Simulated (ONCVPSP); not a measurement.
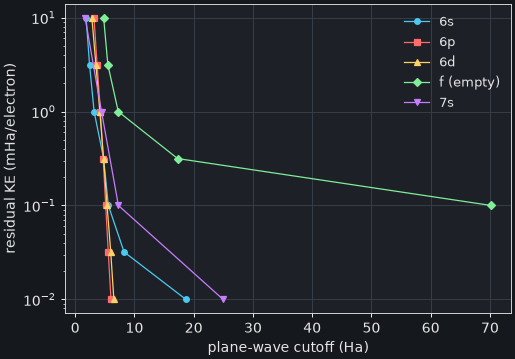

**Figure 1.** Residual kinetic energy of the pseudo-waves (the first of each channel, and further valence shells) beyond the plane-wave cutoff, as the generator prints it.

- Cutoffs for 1 mHa per electron: f (empty): 7.3 Ha; 7s: 4.4 Ha; 6p: 4.3 Ha; 6d: 4.2 Ha; 6s: 3.2 Ha.
- Hardest wave at 1 mHa per electron: f (empty), with rc = 3.85 bohr and qcut = 3.3 1/bohr. The optimisation minimises, but can't always remove, the kinetic energy above qcut²/2 = 5.4 Ha, and a larger rc would as a rule soften the wave at some cost in transferability.
- Cutoffs for the occupied states: 4.4 Ha for 1 mHa and 7.3 Ha for 0.1 mHa per electron. The first is set by 7s. The potential isn't sound: its ghost test gives GHOST(-) flagged for f at -99.2 eV; GHOST(+) flagged for f at 90.1 eV (flags above 300 eV left out).

**Run report: Ac, pseudopotential generation**

System: actinium (Ac, Z = 89), core [Xe] 4f14 5d10, reference valence 6s2 6p6 6d1 7s2, valence charge 11.
Method: ONCV potential, PBE, scalar-relativistic, made with ONCVPSP 4.0.1.

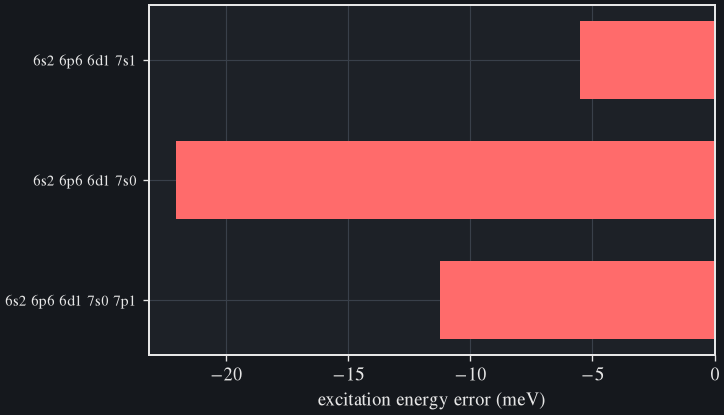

**Figure 2.** Errors, all-electron minus pseudo, of the energies of valence configurations relative to the unpolarised reference 6s2 6p6 6d1 7s2. Not all tests gave a result: 1 of 4 tests not solved.

- Worst configuration: 6s2 6p6 6d1 7s0 (charge +2): the error is -22 meV on an all-electron energy of +17.51 eV relative to the reference, or 0.13 %.
- Errors in meV: 6s2 6p6 6d1 7s1: -5.5; 6s2 6p6 6d1 7s0: -22; 6s2 6p6 6d1 7s0 7p1: -11.
- Configurations within 10 meV and within 50 meV: 1 and 3 of 3.

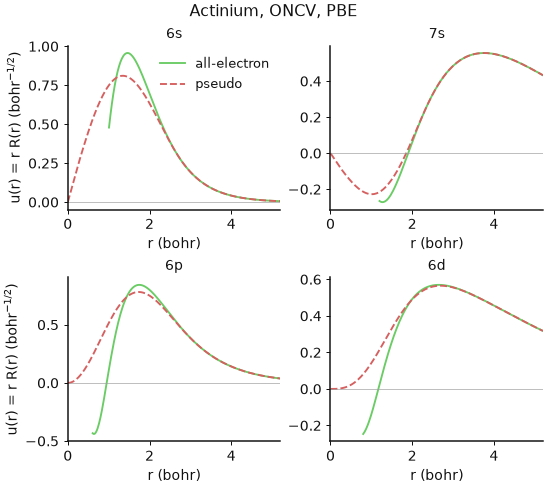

**Figure 3.** Partial waves u(r) = r R(r), all-electron (solid) and pseudo (dashed). The innermost oscillations of some all-electron curves aren't drawn. Reference configuration 6s2 6p6 6d1 7s2.

- Matching radii: 6s at 2.85 bohr; 7s at 2.85 bohr; 6p at 3.35 bohr; 6d at 4.00 bohr. The curves merge smoothly, so the plot gives these only roughly.
- Nodes of the pseudo-waves: 6s has no node; 7s has a node at about 1.9 bohr; 6p has no node; 6d has no node. A node in 7s is expected, since a lower shell of the same l is also in the valence and the two must stay orthogonal.

Input and output of the run follow.

The input:
```
# ATOM AND REFERENCE CONFIGURATION
# atsym  z   nc   nv     iexc    psfile
  Ac 89.00   13    4        4      upf
#
#   n    l    f
    1    0    2.00
    2    0    2.00
    2    1    6.00
    3    0    2.00
    3    1    6.00
    3    2   10.00
    4    0    2.00
    4    1    6.00
    4    2   10.00
    4    3   14.00
    5    0    2.00
    5    1    6.00
    5    2   10.00
    6    0    2.00
    6    1    6.00
    6    2    1.00
    7    0    2.00
#
# PSEUDOPOTENTIAL AND OPTIMIZATION
# lmax
    3
#
#   l,   rc,      ep,       ncon, nbas, qcut
    0    2.85    0.00    4    8    3.50
    1    3.35    0.00    3    8    4.10
    2    4.00    0.00    4    9    4.70
    3    3.85    0.41    3    7    3.30
#
# LOCAL POTENTIAL
# lloc, lpopt,  rc(5),   dvloc0
    4    5    2.85    6.00
#
# VANDERBILT-KLEINMAN-BYLANDER PROJECTORs
# l, nproj, debl
    0    2    1.20
    1    3    0.50
    2    3    3.40
    3    3    3.20
#
# MODEL CORE CHARGE
# icmod, fcfact, rcfact
    3    2.75    1.20
#
# LOG DERIVATIVE ANALYSIS
# epsh1, epsh2, depsh
   -3.00    5.00    0.02
#
# OUTPUT GRID
# rlmax, drl
    6.00    0.01
#
# TEST CONFIGURATIONS
# ncnf
    4
# nvcnf
#   n    l    f
    4
    6    0    2.00
    6    1    6.00
    6    2    1.00
    7    0    1.00
#
    4
    6    0    2.00
    6    1    6.00
    6    2    1.00
    7    0    0.00
#
    4
    6    0    2.00
    6    1    6.00
    6    2    0.00
    7    0    0.00
#
    5
    6    0    2.00
    6    1    6.00
    6    2    1.00
    7    0    0.00
    7    1    1.00
#
```

Command:
```bash
oncvpsp.x < Ac.dat > Ac.out
```

Log (extracts):
```
ONCVPSP  (Optimized Norm-Conservinng Vanderbilt PSeudopotential)
scalar-relativistic version 4.0.1

#   n    l    f        energy (Ha)
    1    0    2.00    -3.9367596E+03
    2    0    2.00    -7.2674669E+02
    2    1    6.00    -6.0996297E+02
    3    0    2.00    -1.8122699E+02
    3    1    6.00    -1.4853843E+02
    3    2   10.00    -1.1881101E+02
    4    0    2.00    -4.5031285E+01
    4    1    6.00    -3.4345182E+01
    4    2   10.00    -2.3124342E+01
    4    3   14.00    -1.1052745E+01
    5    0    2.00    -9.6571554E+00
    5    1    6.00    -6.4360339E+00
    5    2   10.00    -2.9446859E+00
    6    0    2.00    -1.4915869E+00
    6    1    6.00    -7.3944880E-01
    6    2    1.00    -8.2770368E-02
    7    0    2.00    -1.4497874E-01

Reference configufation results
  iterations    26
  all-electron total energy (Ha)   -2.57038766D+04

Begin loop to  construct optimized pseudo wave functions
and semi-local pseudopoentials for all angular momenta

Calculating optimized projector #   1

 for l=   0

    Fraction of norm inside rc  0.981390
    Optimizing pswf for qcut=   3.51 a_B^-1,  ecut=   6.15 Ha
    Residual kinetic energy error=  4.66D-05 Ha

    Energy error per electron        Cutoff
         Ha          eV             Ha
         0.01000     0.27211        1.84
         0.00100     0.02721        3.19
         0.00010     0.00272        5.59
         0.00001     0.00027       18.67

Calculating optimized projector #   2

 for l=   0

    Fraction of norm inside rc  0.129472
    Optimizing pswf for qcut=   3.51 a_B^-1,  ecut=   6.15 Ha
    Residual kinetic energy error=  1.49D-04 Ha

    Energy error per electron        Cutoff
         Ha          eV             Ha
         0.01000     0.27211        1.67
         0.00100     0.02721        4.44
         0.00010     0.00272        7.29
         0.00001     0.00027       24.95

WARNING wellstate: negative energy specified for n= 7 l=  1
WARNING scattering state with energy  0.25000000
WARNING will be used for the first projector

   Wellstate for l =  1  n =  8
     eigenvalue =   0.2500
     asymptotic potential =   0.7500
     half-point radius = 10.4288

   Wellstate for l =  1  n =  8
     eigenvalue =   0.7500
     asymptotic potential =   1.2500
     half-point radius =  5.9264

Calculating optimized projector #   1

 for l=   1

    Fraction of norm inside rc  0.964597
    Optimizing pswf for qcut=   4.10 a_B^-1,  ecut=   8.42 Ha
    Residual kinetic energy error=  1.26D-08 Ha

    Energy error per electron        Cutoff
         Ha          eV             Ha
         0.01000     0.27211        3.17
         0.00100     0.02721        4.25
         0.00010     0.00272        5.14
         0.00001     0.00027        6.03

Calculating optimized projector #   2

 for l=   1

    Fraction of norm inside rc  0.115559
    Optimizing pswf for qcut=   4.10 a_B^-1,  ecut=   8.42 Ha
    Residual kinetic energy error=  2.09D-07 Ha

    Energy error per electron        Cutoff
         Ha          eV             Ha
         0.01000     0.27211        2.49
         0.00100     0.02721        3.55
         0.00010     0.00272        4.49
         0.00001     0.00027        5.42

Calculating optimized projector #   3

 for l=   1

    Fraction of norm inside rc  0.284278
    Optimizing pswf for qcut=   4.10 a_B^-1,  ecut=   8.42 Ha
    Residual kinetic energy error=  3.86D-06 Ha

    Energy error per electron        Cutoff
         Ha          eV             Ha
         0.01000     0.27211        3.11
         0.00100     0.02721        4.15
         0.00010     0.00272        5.61
         0.00001     0.00027        7.78

   Wellstate for l =  2  n = 11
     eigenvalue =   3.3172
     asymptotic potential =   3.8172
     half-point radius =  6.9066

   Wellstate for l =  2  n = 13
     eigenvalue =   6.7172
     asymptotic potential =   7.2172
     half-point radius =  6.3372

Calculating optimized projector #   1

 for l=   2

    Fraction of norm inside rc  0.684140
    Optimizing pswf for qcut=   4.70 a_B^-1,  ecut=  11.06 Ha
    Residual kinetic energy error=  2.73D-10 Ha

    Energy error per electron        Cutoff
         Ha          eV             Ha
         0.01000     0.27211        2.81
         0.00100     0.02721        4.15
         0.00010     0.00272        5.38
         0.00001     0.00027        6.52

Calculating optimized projector #   2

 for l=   2

    Fraction of norm inside rc  0.195226
    Optimizing pswf for qcut=   4.70 a_B^-1,  ecut=  11.06 Ha
    Residual kinetic energy error=  7.03D-07 Ha

    Energy error per electron        Cutoff
         Ha          eV             Ha
         0.01000     0.27211        5.63
         0.00100     0.02721        8.08
         0.00010     0.00272        8.96
         0.00001     0.00027        9.88

Calculating optimized projector #   3

 for l=   2

    Fraction of norm inside rc  0.161617
    Optimizing pswf for qcut=   4.70 a_B^-1,  ecut=  11.06 Ha
    Residual kinetic energy error=  1.46D-03 Ha

    Energy error per electron        Cutoff
         Ha          eV             Ha
         0.01000     0.27211        9.89
         0.00100     0.02721       12.19
         0.00010     0.00272       17.74
         0.00001     0.00027       26.29

WARNING wellstate: localized bound state found for n= 5 l= 3
WARNING this state with energy  0.00110515
WARNING will be used for the first projector

   Wellstate for l =  3  n = 10
     eigenvalue =   3.2011
     asymptotic potential =   3.7011
     half-point radius =  6.6243

   Wellstate for l =  3  n = 12
     eigenvalue =   6.4011
     asymptotic potential =   6.9011
     half-point radius =  6.1245

Calculating optimized projector #   1

 for l=   3

    Fraction of norm inside rc  0.884828
    Optimizing pswf for qcut=   3.30 a_B^-1,  ecut=   5.46 Ha
    Residual kinetic energy error=  1.72D-03 Ha

    Energy error per electron        Cutoff
         Ha          eV             Ha
         0.01000     0.27211        4.80
         0.00100     0.02721        7.27
         0.00010     0.00272       70.19

Calculating optimized projector #   2

 for l=   3

    Fraction of norm inside rc  0.209228
    Optimizing pswf for qcut=   3.30 a_B^-1,  ecut=   5.46 Ha
    Residual kinetic energy error=  1.02D-03 Ha

    Energy error per electron        Cutoff
         Ha          eV             Ha
         0.01000     0.27211        5.06
         0.00100     0.02721        6.09
         0.00010     0.00272       19.96
         0.00001     0.00027       39.23

Calculating optimized projector #   3

 for l=   3

    Fraction of norm inside rc  0.168657
    Optimizing pswf for qcut=   3.30 a_B^-1,  ecut=   5.46 Ha
    Residual kinetic energy error=  1.20D+00 Ha

    Energy error per electron        Cutoff
         Ha          eV             Ha
         0.01000     0.27211       38.64
         0.00100     0.02721       80.77

Construct Vanderbilt / Kleinmman-Bylander projectors

B matrix Hermiticity error, ll=   0
   1   2    1.1096E-04

  Orthonormal projector coefficients -4.6979E+00 -1.3735E+00

B matrix Hermiticity error, ll=   1
   1   2   -5.4994E-05
   1   3   -1.2454E-04
   2   3   -1.8761E-05

  Orthonormal projector coefficients  7.1024E+00 -4.4185E+00 -1.4287E+00

B matrix Hermiticity error, ll=   2
   1   2    1.2644E-04
   1   3    2.0248E-04
   2   3   -1.1081E-04

  Orthonormal projector coefficients -4.0738E+00 -1.8210E+00  1.4150E+00

B matrix Hermiticity error, ll=   3
   1   2    2.2730E-04
   1   3    3.6031E-04
   2   3   -1.1251E-04

  Orthonormal projector coefficients -1.7440E+01 -3.2516E+00  1.3044E+00

Model core correction analysis
  based on d2Exc/dn_idn_j

d2excae - all-electron derivatives

   -2.400553D-02   -1.917615D-02   -4.798651D-03   -1.555700D-03
   -1.917606D-02   -2.098696D-02   -9.596428D-03   -3.182762D-03
   -4.798462D-03   -9.596299D-03   -1.637827D-02   -1.598798D-02
   -1.555406D-03   -3.181890D-03   -1.598486D-02   -2.197228D-02

d2excps - pseudofunction derivatives with no core correction

   -3.945358D-02   -2.447592D-02   -5.702703D-03   -3.259468D-03
   -2.447702D-02   -2.338487D-02   -1.001105D-02   -3.736929D-03
   -5.702675D-03   -1.001087D-02   -1.639464D-02   -1.607487D-02
   -3.260145D-03   -3.736038D-03   -1.607179D-02   -2.220216D-02

rms 2nd derivative error    4.394954E-03

rmatch, rhocmatch    1.4151    2.3251

Teter function model core charge with specified parameters

d2excps - pseudofunction derivatives with core correction

   -2.854022D-02   -2.053560D-02   -5.390741D-03   -2.196378D-03
   -2.053558D-02   -2.159658D-02   -9.911074D-03   -3.395885D-03
   -5.390589D-03   -9.910925D-03   -1.642626D-02   -1.604695D-02
   -2.196140D-03   -3.394971D-03   -1.604386D-02   -2.209245D-02

rms 2nd derivative error    1.286132E-03

Pseudoatom total energy  -30.352395

Diagnostic tests using Vanderbilt-Kleinman-Bylander pseudopotentials
  1 or more projectors used as specified by nproj input data

   l    rcore       rmatch      e in        delta e   norm test  slope test

   0   2.8664452   2.9534767  -1.4915869   0.0000003   1.0001814   1.0001717
   0   2.8664452   2.9534767  -0.1449787   0.0000004   1.0000132   1.0000101

   1   3.3689077   3.4711951  -0.7394488   0.0000003   1.0000848   1.0000829
   1   3.3689077   3.4711951   0.2500000   0.0000150   1.0000942   1.0000942
   1   3.3689077   3.4711951   0.7500000   0.0000128   1.0001055   1.0001055

   2   4.0071035   4.1287678  -0.0827704  -0.0000001   1.0000944   1.0000959
   2   4.0071035   4.1287678   3.3172296   0.0000257   1.0001088   1.0001088
   2   4.0071035   4.1287678   6.7172296   0.0000409   1.0001009   1.0001009

   3   3.8658293   3.9832043   0.0011051  -0.0000571   0.9964499   0.9964499
run_diag: lschvkbbe ERROR   2   7   3  60  3.20110516E+00  3.29048048E+00
   3   3.8658293   3.9832043   3.2011052   0.0893753  14.1689883  11.4111907
run_diag: lschvkbbe ERROR   3   8   3  60  6.40110516E+00  7.09121567E+00
   3   3.8658293   3.9832043   6.4011052   0.6901105   1.1927293   0.4539856

 Testing for bound ghosts
   n   l    E NL Schr. Eq   E Basis Diag.   E Cutoff

   1   0       -1.491587       -1.491569     32.33
   2   0       -0.144978       -0.139015     32.33

   2   1       -0.739448       -0.739416     35.04

   3   2       -0.082770       -0.082556     34.52

       3                       -3.647206     26.03  WARNING - GHOST(-)

 Testing for highly-localized positive-energy ghosts
       l    <radius>/rc     E Basis Diag.   E Cutoff

       1        0.263026       14.474955     35.04  WARNING - GHOST(+)

       1        0.728276       21.475371     35.04  WARNING - GHOST(+)

       3        0.753012        3.312765     26.03  WARNING - GHOST(+)

       3        0.758921       21.650992     26.03  WARNING - GHOST(+)

Test configuration 0

   n   l     f        eae           eps        diff
   1   0  2.0000-3936.75964276
   2   0  2.0000 -726.74668647
   2   1  6.0000 -609.96296862
   3   0  2.0000 -181.22699204
   3   1  6.0000 -148.53842503
   3   2 10.0000 -118.81100840
   4   0  2.0000  -45.03128508
   4   1  6.0000  -34.34518221
   4   2 10.0000  -23.12434158
   4   3 14.0000  -11.05274549
   5   0  2.0000   -9.65715540
   5   1  6.0000   -6.43603385
   5   2 10.0000   -2.94468589
   6   0  2.0000   -1.49158693   -1.49158662    3.10D-07
   6   1  6.0000   -0.73944880   -0.73944848    3.21D-07
   6   2  1.0000   -0.08277037   -0.08277047   -9.90D-08
   7   0  2.0000   -0.14497874   -0.14497829    4.48D-07

    Total energies and differences
      AE_ref= -2.57038766D+04  AE_tst= -2.57038766D+04  dif=  0.00D+00
      PS_ref= -3.03523945D+01  PS_tst= -3.03523945D+01  dif=  3.22D-10
      PSP excitation error= -3.22D-10

Test configuration 1

   n   l     f        eae           eps        diff
   1   0  2.0000-3936.97444227
   2   0  2.0000 -726.96091656
   2   1  6.0000 -610.17719622
   3   0  2.0000 -181.44124361
   3   1  6.0000 -148.75267554
   3   2 10.0000 -119.02522792
   4   0  2.0000  -45.24551349
   4   1  6.0000  -34.55939204
   4   2 10.0000  -23.33852785
   4   3 14.0000  -11.26693063
   5   0  2.0000   -9.87109469
   5   1  6.0000   -6.64983989
   5   2 10.0000   -3.15813610
   6   0  2.0000   -1.70407783   -1.70591289   -1.84D-03
   6   1  6.0000   -0.95085297   -0.95139478   -5.42D-04
   6   2  1.0000   -0.27369279   -0.27365314    3.97D-05
   7   0  1.0000   -0.31870128   -0.31901245   -3.11D-04

    Total energies and differences
      AE_ref= -2.57038766D+04  AE_tst= -2.57036466D+04  dif=  2.30D-01
      PS_ref= -3.03523945D+01  PS_tst= -3.01221577D+01  dif=  2.30D-01
      PSP excitation error= -2.03D-04

Test configuration 2

   n   l     f        eae           eps        diff
   1   0  2.0000-3937.22573634
   2   0  2.0000 -727.21147405
   2   1  6.0000 -610.42774363
   3   0  2.0000 -181.69177052
   3   1  6.0000 -149.00319744
   3   2 10.0000 -119.27572272
   4   0  2.0000  -45.49592035
   4   1  6.0000  -34.80975974
   4   2 10.0000  -23.58885545
   4   3 14.0000  -11.51725124
   5   0  2.0000  -10.12084807
   5   1  6.0000   -6.89931924
   5   2 10.0000   -3.40697541
   6   0  2.0000   -1.95050922   -1.95479795   -4.29D-03
   6   1  6.0000   -1.19388860   -1.19509028   -1.20D-03
   6   2  1.0000   -0.49092224   -0.49045159    4.71D-04

    Total energies and differences
      AE_ref= -2.57038766D+04  AE_tst= -2.57032332D+04  dif=  6.43D-01
      PS_ref= -3.03523945D+01  PS_tst= -2.97081253D+01  dif=  6.44D-01
      PSP excitation error= -8.11D-04

Test configuration 3

psatom: WARNING lschvkbb convergence error n,l,iter=   3   2   4
ea(ii),et,emin,emax -8.948089E-02 -9.842898E-02 -9.842898E-02 -9.842898E-02
run_config: WARNING for fully non-local PS atom, stg. 1
 WARNING no output for configuration 4

Test configuration 4

   n   l     f        eae           eps        diff
   1   0  2.0000-3937.02237771
   2   0  2.0000 -727.00871367
   2   1  6.0000 -610.22495103
   3   0  2.0000 -181.48918527
   3   1  6.0000 -148.80061116
   3   2 10.0000 -119.07315355
   4   0  2.0000  -45.29348042
   4   1  6.0000  -34.60734264
   4   2 10.0000  -23.38646450
   4   3 14.0000  -11.31487191
   5   0  2.0000   -9.91887728
   5   1  6.0000   -6.69748250
   5   2 10.0000   -3.20549947
   6   0  2.0000   -1.75093152   -1.75388872   -2.96D-03
   6   1  6.0000   -0.99576730   -0.99635122   -5.84D-04
   6   2  1.0000   -0.30682947   -0.30655544    2.74D-04
   7   1  1.0000   -0.21301352   -0.21320765   -1.94D-04

    Total energies and differences
      AE_ref= -2.57038766D+04  AE_tst= -2.57035158D+04  dif=  3.61D-01
      PS_ref= -3.03523945D+01  PS_tst= -2.99911091D+01  dif=  3.61D-01
      PSP excitation error= -4.13D-04
```

Key numbers:

- outcome: generated, with a ghost state
- cutoffs needed: 4.4 Ha and 7.3 Ha (the cutoffs at which the residual kinetic energy of the hardest occupied pseudo-wave falls to 1 and 0.1 mHa per electron); the channels without a valence shell are harder: f needs 7 Ha for 1 mHa
- ghost test: GHOST(-) flagged for f at -99.2 eV; GHOST(+) flagged for f at 90.1 eV (flags above 300 eV left out)
- configuration tests: 1 of 4 tests not solved
- rms error of d²Exc/dni dnj: 4.39 mHa without and 1.29 mHa with the model core
- largest excitation error among the tests solved: -22 meV (all-electron minus pseudo) for 6s2 6p6 6d1 7s0
- range over which the phases arctan(r R′/R) at the test radius agree within 0.05 rad (a looser test near the poles than one of phase shifts): s: up to about 2.9 Ha; p: over the whole range computed; d: up to about 0.3 Ha; f: not judged, since its reference level lies on a steep step
- hardware: 1 CPU thread, shared host
- wall time: 8.2 s

Notes:

The potential has a bound ghost state, so it can't be used as it stands. Warnings of the program, in the generation or the tests: wellstate: localized bound state found for n= 5 l= 3; wellstate: negative energy specified for n= 7 l= 1.
